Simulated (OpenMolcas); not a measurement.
## Run report: C₂HF₃ (charge +1), single-point calculation (part 1 of 2)

C₂HF₃, charge +1, multiplicity 2, computed with HF/STO-3G, UHF (OpenMolcas 26.06).

The geometry is that of the parent species in another charge or spin state. The geometry comes from this level: PBE0-D4/def2-TZVP.

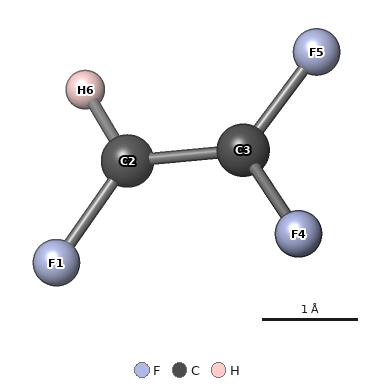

*The structure (ball-and-stick view, seen at a tilt; atoms are numbered from 1 in the order of the input).*

Input file
```
* C2HF3 Hartree-Fock
&GATEWAY
BasLib = $CurrDir
Coord
6
angstrom
F       -0.886000      -0.775600       1.311900
C       -0.353300       0.181600       0.553600
C        0.342700      -0.121300      -0.526600
F        0.577800      -1.334100      -0.955300
F        0.885500       0.787000      -1.303100
H       -0.524600       1.198400       0.873400
Basis = STO-3G
Group = NoSym
&SEWARD
&SCF
UHF
Charge = 1
Spin = 2
Thresholds = 1e-10 1e-07 1e-07 1e-05
PrOrbitals = 1 2
```

Machine: 1 thread of Arm Neoverse V1, 24 GiB of memory available, shared host.

Launched with:
```bash
export MOLCAS_MEM=1860
pymolcas job.input > job.log
```

What the program printed
```
--- Start Module: gateway ---

                                              &GATEWAY

                       available to each process: 1.9 GB of memory, 1 thread

 Basis Set     1 Label: F.STO-3G
 Basis set is read from library:.
 basistype.tbl is not found

 Basis Set     2 Label: C.STO-3G
 Basis set is read from library:.
 basistype.tbl is not found

 Basis Set     3 Label: F.STO-3G
 Basis set is read from library:.
 basistype.tbl is not found

 Basis Set     4 Label: H.STO-3G
 Basis set is read from library:.
 basistype.tbl is not found

++    Symmetry information:
      ---------------------

                    Character Table for C1

                             E
                    a        1  x, y, xy, Rz, z, xz, Ry, yz, Rx, I
--

++    Basis set information:
      ----------------------

      Basis set label: F.STO-3G.........

      Electronic valence basis set:
      ------------------
      Associated Effective Charge   9.000000 au
      Associated Actual Charge      9.000000 au
      Nuclear Model: Point charge

      Shell  nPrim  nBasis  Cartesian Spherical Contaminant
         s       6       2        X
         p       3       1        X

      Basis set label: C.STO-3G.........

      Electronic valence basis set:
      ------------------
      Associated Effective Charge   6.000000 au
      Associated Actual Charge      6.000000 au
      Nuclear Model: Point charge

      Shell  nPrim  nBasis  Cartesian Spherical Contaminant
         s       6       2        X
         p       3       1        X

      Basis set label: F.STO-3G.........

      Electronic valence basis set:
      ------------------
      Associated Effective Charge   9.000000 au
      Associated Actual Charge      9.000000 au
      Nuclear Model: Point charge

      Shell  nPrim  nBasis  Cartesian Spherical Contaminant
         s       6       2        X
         p       3       1        X

      Basis set label: H.STO-3G.........

      Electronic valence basis set:
      ------------------
      Associated Effective Charge   1.000000 au
      Associated Actual Charge      1.000000 au
      Nuclear Model: Point charge

      Shell  nPrim  nBasis  Cartesian Spherical Contaminant
         s       3       1        X
--

++    Molecular structure info:
      -------------------------

                    ************************************************
                    **** Cartesian Coordinates / bohr, angstrom ****
                    ************************************************

     Center  Label                x              y              z                     x              y              z
        1      F1              -1.674297      -1.465672       2.479132             -0.886000      -0.775600       1.311900
        2      C2              -0.667640       0.343174       1.046152             -0.353300       0.181600       0.553600
        3      C3               0.647609      -0.229224      -0.995130              0.342700      -0.121300      -0.526600
        4      F4               1.091884      -2.521084      -1.805255              0.577800      -1.334100      -0.955300
        5      F5               1.673352       1.487214      -2.462502              0.885500       0.787000      -1.303100
        6      H6              -0.991350       2.264648       1.650487             -0.524600       1.198400       0.873400

                    ***************************************
                    *    InterNuclear Distances / bohr    *
                    ***************************************

               1 F1            2 C2            3 C3            4 F4            5 F5            6 H6
    1 F1       0.000000
    2 C2       2.517680        0.000000
    3 C3       4.357814        2.494865        0.000000
    4 F4       5.207843        4.407995        2.471094        0.000000
    5 F5       6.659282        4.370324        2.480220        4.103234        0.000000
    6 H6       3.881797        2.040115        3.988091        6.259812        4.962028        0.000000

                    *******************************************
                    *    InterNuclear Distances / angstrom    *
                    *******************************************

               1 F1            2 C2            3 C3            4 F4            5 F5            6 H6
    1 F1       0.000000
    2 C2       1.332299        0.000000
    3 C3       2.306056        1.320226        0.000000
    4 F4       2.755872        2.332611        1.307647        0.000000
    5 F5       3.523940        2.312676        1.312476        2.171338        0.000000
    6 H6       2.054159        1.079582        2.110407        3.312550        2.625792        0.000000

                    **************************************
                    *    Valence Bond Angles / degree    *
                    **************************************
                          Atom centers                 Phi
                      1 F1       2 C2       3 C3       120.77
                      1 F1       2 C2       6 H6       116.40
                      3 C3       2 C2       6 H6       122.83
                      2 C2       3 C3       4 F4       125.16
                      2 C2       3 C3       5 F5       122.91
                      4 F4       3 C3       5 F5       111.93

           ***************************************************************
           *              Valence Dihedral Angles / degree               *
           ***************************************************************
                    Atom centers                       Phi1     Phi2     Theta
           1 F1       2 C2       3 C3       4 F4        120.77   125.16    -0.00
           1 F1       2 C2       3 C3       5 F5        120.77   122.91  -180.00
           4 F4       3 C3       2 C2       6 H6        125.16   122.83  -179.99
           5 F5       3 C3       2 C2       6 H6        122.91   122.83     0.01
--

            Nuclear Potential Energy            173.97393467 au

--- Stop Module: gateway /rc=_RC_ALL_IS_WELL_ ---

--- Start Module: seward ---

                                              &SEWARD

                       available to each process: 1.9 GB of memory, 1 thread

               SEWARD will generate:
                  Multipole Moment integrals up to order  2
                  Kinetic Energy integrals
                  Nuclear Attraction integrals (point charge)
                  One-Electron Hamiltonian integrals
                  Velocity integrals
                  Orbital angular momentum around (  0.2376  -0.5346  -0.3866 )
                  Velocity quadrupole around (  0.2376  -0.5346  -0.3866 )
                  Two-Electron Repulsion integrals

                   Integrals are discarded if absolute value <: 1.00E-14
                   Integral cutoff threshold is set to       <: 1.00E-16

            Nuclear Potential Energy            173.97393467 au

      Basis set specifications :
      Symmetry species         a
      Basis functions           26

--- Stop Module: seward /rc=_RC_ALL_IS_WELL_ ---

--- Start Module: scf ---

                                                &SCF

                       available to each process: 1.9 GB of memory, 1 thread

++    Input section:
      --------------

      Header of the integral files:

      Cartesian coordinates in angstrom:
      -----------------------------------------------------
      No.  Label        X            Y            Z
      -----------------------------------------------------
       1   F1        -0.88600000  -0.77560000   1.31190000
       2   C2        -0.35330000   0.18160000   0.55360000
       3   C3         0.34270000  -0.12130000  -0.52660000
       4   F4         0.57780000  -1.33410000  -0.95530000
       5   F5         0.88550000   0.78700000  -1.30310000
       6   H6        -0.52460000   1.19840000   0.87340000
      -----------------------------------------------------
      Nuclear repulsion energy =  173.97393467
--

++    Orbital specifications:
      -----------------------

      Symmetry species               1
                                     a
      Frozen orbitals                0
      Start temperature = 0.500
      End temperature   = 0.010
      Temperature Factor= 0.460
      Deleted orbitals               0
      Total number of orbitals      26
      Number of basis functions     26
--

      Molecular charge                           1.000

++    Optimization specifications:
      ----------------------------

      SCF Algorithm: Conventional USCF
      D(i)-D(i-1) density differences are used
      Number of density matrices in core                 5
      Maximum number of NDDO SCF iterations            400
      Maximum number of HF SCF iterations              400
      Threshold for SCF energy change             1.00E-10
      Threshold for density matrix                1.00E-07
      Threshold for Fock matrix                   1.00E-07
      Threshold for linear dependence             1.00E-09
      Threshold at which DIIS is turned on        1.50E-01
      Maximum depth in the DIIS procedure                5
      Maximum depth in the BFGS Hessian update          30
      Threshold at which QNR/C2DIIS is turned on  7.50E-02
      Threshold for Norm(delta) (QNR/C2DIIS)      1.00E-05
      All orbitals punched on: UHFORB
--

      Input vectors read from INPORB
      Orbital file label: *Guess orbitals

++ Convergence information
                               UHF SCF        iterations: Energy and convergence statistics

Iter     Tot. SCF        One-elec.       Two-elec.     Energy      Max Dij or  Max Fij      DNorm      TNorm      AccCon     Time
         Energy          Energy          Energy        Change      Delta Norm                                                in Sec.
   1  -361.561768303  -843.829756859   308.294053881   0.00E+00    6.00E-02*   2.67E-01*    1.11E+01   8.30E+01   None         0.
   2  -366.623573928  -851.344254725   310.746746122  -5.06E+00*   5.03E-01*   3.20E-01*    7.42E+00   8.28E+01   EDIIS        0.
   3  -367.326581777  -845.051422570   303.750906119  -7.03E-01*   3.28E-01*   3.50E-01*    4.19E+00   8.23E+01   EDIIS        0.
   4  -368.937512799  -849.136699397   306.225251924  -1.61E+00*   4.37E-01*   2.35E-01*    2.58E+00   8.24E+01   EDIIS        0.
   5  -369.155476014  -848.313274342   305.183863654  -2.18E-01*   1.76E-01*   1.30E-01*    1.62E+00   8.23E+01   EDIIS        0.
   6  -369.176295792  -848.546793819   305.396563353  -2.08E-02*   4.82E-02*   3.73E-02*    5.56E-01   8.23E+01   EDIIS        0.
   7  -369.179416632  -848.438128649   305.284777342  -3.12E-03*   3.02E-02*   1.98E-02*    2.08E-01   8.23E+01   EDIIS        0.

       Fermi aufbau procedure completed!
      nOcc(alpha)=   20
      nOcc(beta) =   19

   8  -369.180172790  -848.466991383   305.312883919  -7.56E-04*   1.95E-02*   5.80E-03*    9.54E-02   8.23E+01   c2DIIS       0.
   9  -369.180401510  -848.445622416   305.291286232  -2.29E-04*   1.84E-02*   3.95E-03*    4.31E-02   8.23E+01   QNRc2DIIS    0.
  10  -369.180509031  -848.442271286   305.287827581  -1.08E-04*   4.76E-02*   2.94E-03*    2.86E-02   8.23E+01   QNRc2DIIS    0.
  11  -369.180625567  -848.423412753   305.268852512  -1.17E-04*   4.12E-03*   7.43E-04*    7.59E-02   8.23E+01   QNRc2DIIS    0.
  12  -369.180631076  -848.424880952   305.270315202  -5.51E-06*   7.43E-03*   4.49E-04*    6.46E-03   8.23E+01   QNRc2DIIS    0.
  13  -369.180635338  -848.425244629   305.270674617  -4.26E-06*   3.71E-03*   1.69E-04*    1.13E-02   8.23E+01   QNRc2DIIS    0.
  14  -369.180636060  -848.425702920   305.271132186  -7.22E-07*   3.03E-04*   4.60E-05*    5.48E-03   8.23E+01   QNRc2DIIS    0.
  15  -369.180636076  -848.425869250   305.271298500  -1.58E-08*   2.23E-04*   2.62E-05*    4.86E-04   8.23E+01   QNRc2DIIS    0.
  16  -369.180636082  -848.425964642   305.271393886  -5.83E-09*   1.16E-04*   1.27E-05*    3.57E-04   8.23E+01   QNRc2DIIS    0.
  17  -369.180636083  -848.425987564   305.271416806  -1.41E-09*   4.38E-05*   4.66E-06*    1.72E-04   8.23E+01   QNRc2DIIS    0.
  18  -369.180636084  -848.425993640   305.271422883  -2.02E-10*   6.19E-06    1.08E-06*    6.51E-05   8.23E+01   QNRc2DIIS    0.
  19  -369.180636084  -848.425993384   305.271422627  -1.27E-11    5.30E-06    5.33E-07*    1.15E-05   8.23E+01   QNRc2DIIS    0.
  20  -369.180636084  -848.425993760   305.271423002  -5.00E-12    1.88E-06    1.56E-07*    1.00E-05   8.23E+01   QNRc2DIIS    0.
  21  -369.180636084  -848.425993833   305.271423075  -1.14E-13    4.79E-07    4.56E-08     3.55E-06   8.23E+01   QNRc2DIIS    0.

       Convergence after  21 Iterations
--

 *****************************************************************************************************************************
 *                                             SCF/KS-DFT Program, Final results                                             *
 *                                                       Final Results                                                       *
 *****************************************************************************************************************************

::    Total SCF energy                               -369.1806360835
      One-electron energy                            -848.4259938326
      Two-electron energy                             305.2714230749
      Nuclear repulsion energy                        173.9739346742
      Kinetic energy (interpolated)                   362.9447506777
      Virial theorem                                    1.0171813627
      Total spin, S(S+1)                                0.7542344379
      Total spin, S                                     0.5021149824
      Max non-diagonal density matrix element           0.0000001591
      Max non-diagonal Fock matrix element              0.0000000349

      All orbitals with orbital energies smaller than  E(LUMO)+0.5 are printed

++    Molecular orbitals:
      -------------------

      Title: UHF orbitals (alpha)

      Molecular orbitals for symmetry species 1: a
```

Run time: the OpenMolcas run behind this (6 atoms in its input) took 2.1 s of wall time on one thread of Arm Neoverse V1. The machine was shared, so the time is rough.
